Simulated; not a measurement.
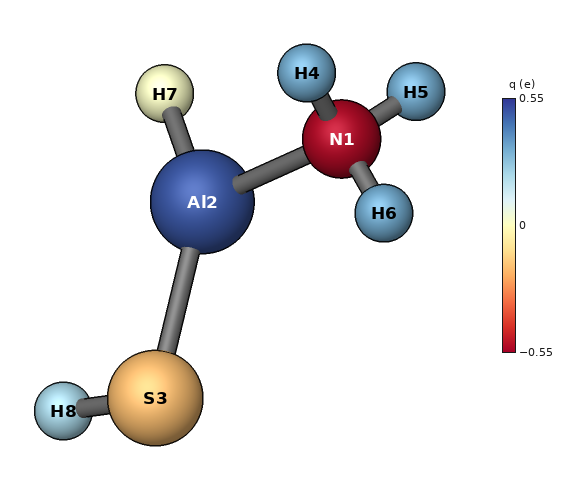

Atoms are coloured by their Mulliken charges. Charge +1, singlet. The computed structure is the end point of a PBE0-D4/def2-TZVP optimisation. No frequency run is at hand to confirm it as a minimum. Properties computed with RKS PBE0-D4/def2-TZVP.

Q: Which atom carries the highest charge (most positive or least negative)?

A: Al2 (0.49 e).

Q: And the lowest?

A: N1 (−0.52 e).

List the Mulliken charges.

```csv
atom,value (e)
N1,−0.52
Al2,0.49
S3,−0.18
H4,0.32
H5,0.33
H6,0.33
H7,0.02
H8,0.22
```

Mulliken values depend strongly on the basis set and can even reverse the polarity of a bond.

Time and hardware: the PBE0-D4/def2-TZVP relaxation behind this (8 atoms in its input) took 47 s (wall time) on 2 threads of Intel Xeon Platinum 8375C. The host was shared with other jobs. The program was a development build.
